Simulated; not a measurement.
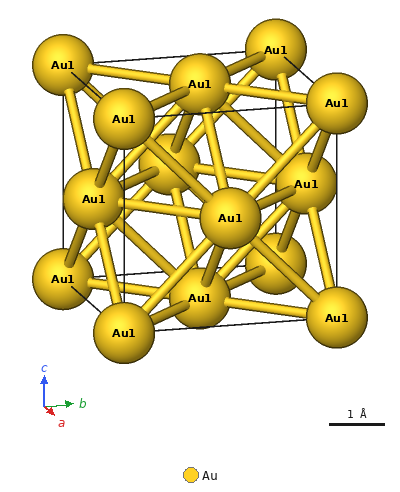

The input geometry (ball-and-stick view of the cell 4 times as large as that of the calculation, set on its symmetry axes, seen slightly off an axis; atoms are numbered from 1 in the order of the input). Near neighbours in the crystal (not all of them lie inside the picture): Au has 12 Au at 2.88 Å.

Single-point calculation, with input and output: Au

The run: single-point calculation of Au (Fm-3m, 1 atom in the cell). Method and program: DFT PBEsol, scalar-relativistic, plane waves, PAW, no spin polarisation.

Figures and captions count atoms from 1; the log counts them from 0 in places.

**Input file**
```yaml
crystal:
  lattice:
    - [0.0, 2.0399988786, 2.0399988786]
    - [2.0399988786, 0.0, 2.0399988786]
    - [2.0399988786, 2.0399988786, 0.0]
  atoms:
    - { symbol: Au, position: [0.0, 0.0, 0.0] }
basis:
  ecutwfc: 420
kpoints:
  mp_grid: { grid: [8, 8, 8] }
hamiltonian:
  xc: pbesol
scf:
  occupations: { method: gaussian, width: 0.1 }
output:
  forces: true
  stress: true
  eigenvalues: true
```

Run as:
```bash
dft run input.yaml --threads 2 --pin off --max-ram 5120MiB --backend cpu --events-out ev --progress --plain --runs-dir out
```

**Log**
```
Engine: dft, aarch64-unknown-linux-gnu
Pseudopotentials: kind: paw
Pseudopotential: Au, paw, valence charge 19, recommended cutoff 420 eV (normal), Au.paw
Functional definition: PBEsol
  exchange = pbesol_x
  correlation = pbesol_c
Crystal: 1 atoms, lattice volume = 16.979 Å³
Basis set: ecut = 420 eV, 331 PW (Γ), exchange–correlation on 40×40×40 points (8 copies of the dense FFT grid, shifted against one another)
Bands: 14, of which v1, the nominal top of the filled ones, is band 10 counted from 1 (9 counted from 0)
Symmetry: 48 space group operations
Space group: Fm-3m (ITA 225), of the structure as read, at distance tolerance 2.6e-5 Å
k-points: 29 of 512
Non-local potential: Au, projectors of the file, l = 0: 3, l = 1: 2, l = 2: 2, l = 3: 1
PAW form: soft (Blöchl's): semilocal exchange-correlation on the pseudo side does not see the compensation charge
PAW frozen core: Au, regenerated for the run's functional, and the local potential with it (the file was generated under x = pbe(κ = 0.804, μ = 0.2195149727645171), c = pbe(β = 0.06672455060314922))
PAW one-centre angular grid: Au, 590 points (default); XC on 64 Gauss nodes
Initial density: superposition of atomic densities (neutral atoms: chi_scale 0, normalization atom), corrected by the library's trained network
Initial wavefunctions: pseudopotential atomic-orbital guess
Functional: x = pbesol(κ = 0.804, μ = 0.12345679012345678), c = pbesol(β = 0.046)
SCF iter   1: F=—  HF=-13007.061752 eV  |F-HF|=—  |Δ(HF+E_count)|=         —  Δρ=5.63e-3  dr2=4.64e-3  ethr=1.77e-3  ⟨swp⟩=4.7  Hψ=2029  notcnv=0
preconditioner: auto → none  [insulator: Δε(μ)=0.251 eV  Ē_g=16.018 eV  σ=0.100 eV  W_gap=0.85  n_scr=8 (ndim 8)  ℏωp=29.9 eV  f_vac=0.000  D(μ)=0.64/eV (n_scr^D=0)  ε∞_Penn≈4.5]
SCF iter   2: F=—  HF=-13007.060591 eV  |F-HF|=—  |Δ(HF+E_count)|=   1.16e-3  Δρ=1.95e-3  dr2=2.91e-4  ethr=2.44e-5  ⟨swp⟩=2.3  Hψ=770  notcnv=0
SCF iter   3: F=—  HF=-13007.060515 eV  |F-HF|=—  |Δ(HF+E_count)|=   7.58e-5  Δρ=8.59e-4  dr2=2.53e-5  ethr=1.53e-6  ⟨swp⟩=2.3  Hψ=606  notcnv=0
SCF iter   4: F=—  HF=-13007.060508 eV  |F-HF|=—  |Δ(HF+E_count)|=   6.96e-6  Δρ=7.22e-5  dr2=1.26e-7  ethr=1.33e-7  ⟨swp⟩=3.0  Hψ=585  notcnv=0
iter 5 did not close the SCF: its close was put off for the readings that it lacked (scf_convergence_deferred on its scf_iter line)
SCF iter   5: F=-13007.060508 eV  HF=-13007.060508 eV  |F-HF|=1.72e-9  |Δ(HF+E_count)|=   2.84e-7  Δρ=7.68e-6  dr2=1.50e-9  ethr=6.66e-10  ⟨swp⟩=2.4  Hψ=533  notcnv=0
SCF iter   6: F=-13007.060508 eV  HF=-13007.060508 eV  |F-HF|=3.64e-12  |Δ(HF+E_count)|=   2.03e-9  Δρ=7.38e-7  dr2=1.22e-11  ethr=7.88e-12  ⟨swp⟩=2.1  Hψ=1326  notcnv=0
SCF 1 converged in 6 iterations: F = -13007.060508 eV  dr2 = 1.22e-11
  greatest PAW one-centre occupation: 1.001 electrons in one spin orbital (limit 2), on the Au atom at site 0 (counted from 0), in its partial waves of l = 0
SCF converged after 6 iterations
Free energy (F): -13007.060508 eV
Harris-Foulkes:  -13007.060508 eV  (|F-HF|=3.64e-12)
Internal energy: -13007.057339 eV  (E = F + TS)
E sigma→0 (E₀):  -13007.058924 eV
Entropy (-TS):   -0.003170 eV (-3.170 meV/atom)
Fermi energy:    20.504120 eV
--- Per-component energies (eV) ---
  E_band       = -208.460024
  E_kinetic    = 604.877986
  E_local      = -1700.831605  (includes V_loc(G=0)·N_el)
  E_nonlocal   = 77.669305
  E_hartree    = 724.097906
  E_xc         = -226.669667
  E_vxc        = -274.724305  (∫ρ·V_xc dr)
  E_paw        = -9565.755645  (= ΣΔE_a)
  E_vpaw       = -363.648597  (= ΣTr[D̂ρ^β])
  E_aug_tail   = 0.001437  (compensation charges beyond the density's cutoff)
  E_ewald      = -2920.756535
  E_core_change = 0.309479  (= ΣΔE_core)
  E_smearing   = -0.003170  (= −TS)
  E_closure    = 0.000000  (closes the sum)
  Σ components = -13007.060508   (vs F -13007.060508, Δ=0.00e0)
--- Forces (eV/Å), atoms counted from 1 ---
  atom   1  Au    -0.00000000    -0.00000000    -0.00000000
  max |Σ_I F_I| component: 1.09e-31 eV/Å
--- Stress (GPa, compression-positive) ---
        1.375350      -0.000000       0.000000
       -0.000000       1.375350      -0.000000
        0.000000      -0.000000       1.375350
  P = ⅓ Tr σ = 1.3753 GPa (13.753 kbar)
--- Band table (eV; the first three rows and the last of 29) ---
  k-point 0: bands = ["-84.9356", "-36.2345", "-36.2345", "-36.2345", "10.5800", "15.8587", "15.8587", "15.8587", "17.4057", "17.4057", "34.9607", "38.9801", "38.9801", "38.9801"]
  k-point 1: bands = ["-84.9339", "-36.2675", "-36.2395", "-36.2395", "11.1150", "15.7023", "16.0254", "16.0254", "17.3456", "17.3456", "35.4331", "36.4402", "39.6027", "39.6027"]
  k-point 2: bands = ["-84.9296", "-36.3467", "-36.2515", "-36.2515", "12.3966", "15.7062", "16.1430", "16.1430", "17.5697", "17.5697", "31.7056", "36.0397", "40.4701", "40.4701"]
  k-point 28: bands = ["-84.9196", "-36.3839", "-36.3839", "-36.3217", "14.5579", "15.3727", "15.3727", "17.2416", "18.9503", "25.2661", "26.8271", "26.8271", "29.9735", "43.0503"]
```

**Key numbers**

```tsv
quantity	value
outcome	converged
space group (tolerance 0.01 Å)	Fm-3m (225)
electrons treated	19
free energy	−13007.0605 eV
Fermi energy	20.504 eV
gap on the k-point mesh	none (metallic)
pressure	1.38 GPa
largest force (length of the vector)	under 0.001 eV/Å
hardware	2 threads of Arm Neoverse V1, 24 GiB of memory available, shared host
peak memory	0.25 GiB
```

**Notes**

Spin–orbit coupling is left out, which matters for Au.
